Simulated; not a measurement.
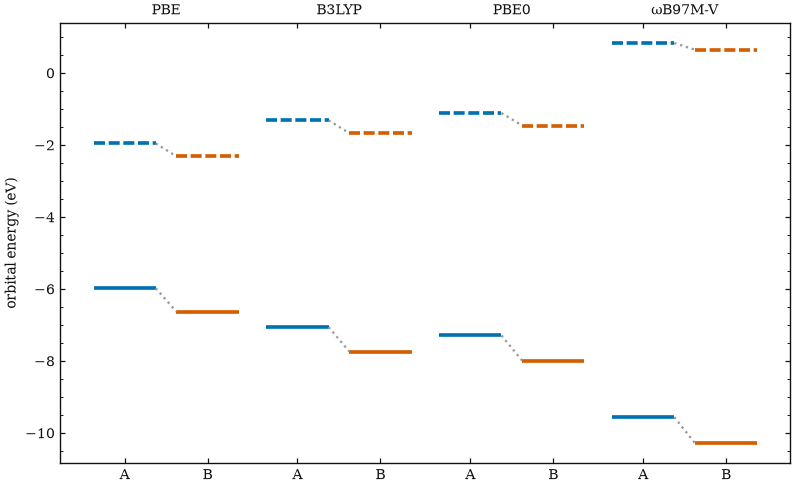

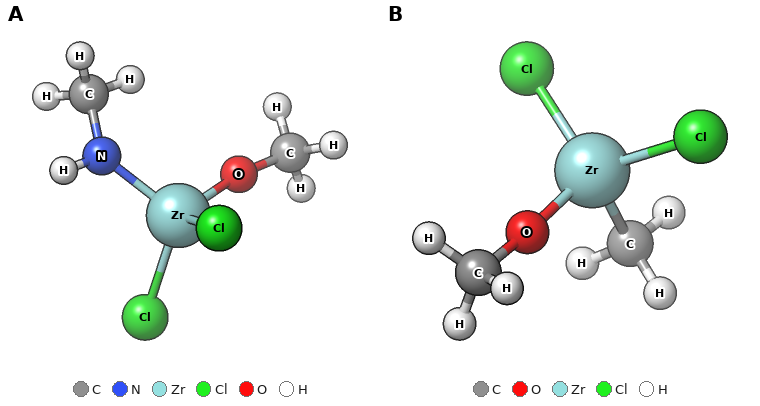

One change: A, C₂H₇Cl₂NOZr (SMILES C[NH][Zr]([Cl])([Cl])[O]C), becomes B, C₂H₆Cl₂OZr (SMILES C[O][Zr]([CH3])([Cl])[Cl]). CH₄N (bound through N) on Zr is replaced by CH₃. HOMO (solid) and LUMO (dashed) computed in def2-TZVPP at PBE0-D4/def2-TZVP geometries, both minima by their frequencies, gas phase. Empty levels above zero depend strongly on the basis.

Q: What does the change do to HOMO and LUMO?

A: PBE: the HOMO falls by 0.65 eV, the LUMO falls by 0.36 eV, and the separation goes from 4.02 to 4.31 eV. B3LYP: the HOMO falls by 0.68 eV, the LUMO falls by 0.36 eV, and the separation goes from 5.74 to 6.07 eV. PBE0: the HOMO falls by 0.70 eV, the LUMO falls by 0.35 eV, and the separation goes from 6.18 to 6.53 eV. ωB97M-V: the HOMO falls by 0.73 eV, the LUMO falls by 0.19 eV, and the separation goes from 10.39 to 10.93 eV.

Q: Do the functionals agree on the effect?

A: They agree on the direction for both levels; the HOMO shift lies between −0.73 and −0.65 eV and the LUMO shift between −0.36 and −0.19 eV, while the separations themselves differ by up to 6.6 eV between functionals.

Known limits of this run: core potentials past krypton; one conformer of each flexible molecule.
